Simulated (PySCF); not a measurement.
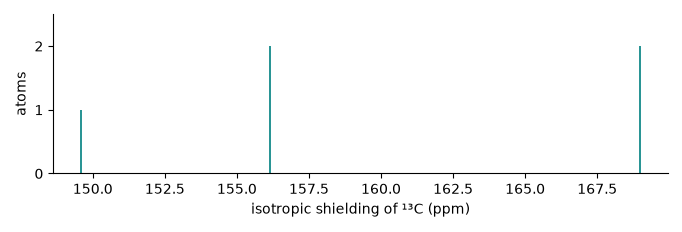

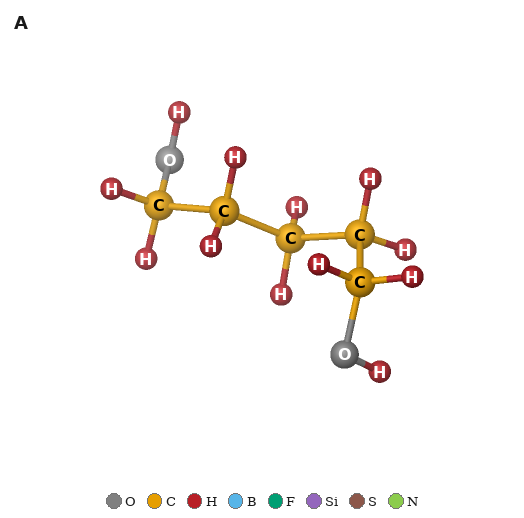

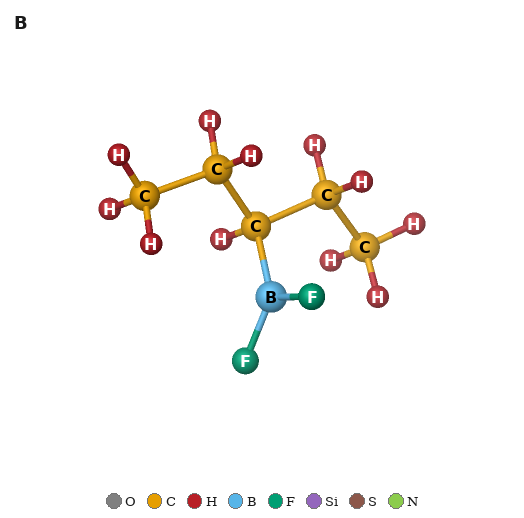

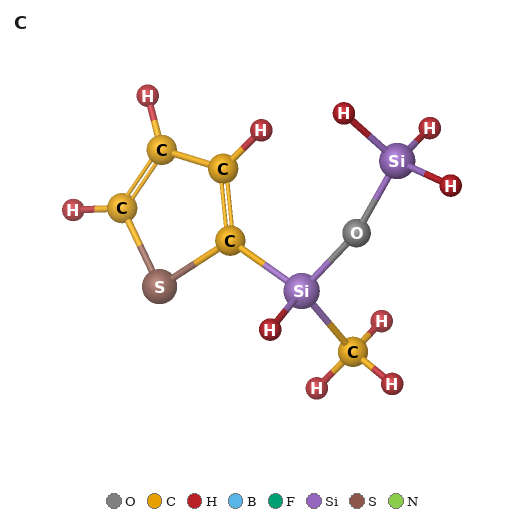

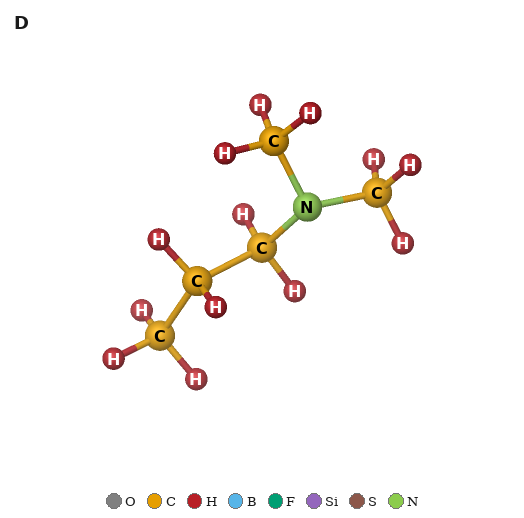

The sticks are computed shieldings of one of the molecules, for one fixed geometry (GFN2-xTB) with near-equal lines merged to their mean. Low shielding means a high chemical shift. Method: GIAO PBE0/pcSseg-1 NMR shielding, non-relativistic, gas phase (PySCF 2.14.0).

### Match the spectrum to a structure.

B, `CCC(CC)B(F)F`. Its 5 C atoms give lines at 149.6, 156.2 (2 atoms), 169.0 (2 atoms) ppm.

The geometry is semi-empirical. Around B, Si such bond lengths and angles can be off by a tenth of an ångström or more and by several degrees, and values that hang on the shape move with them.

Cost: 4 timed runs behind this (PBE0/pcSseg-1 NMR shielding; inputs of 19 atoms) took 17 to 55 s of wall time each, on one thread (processor not recorded).
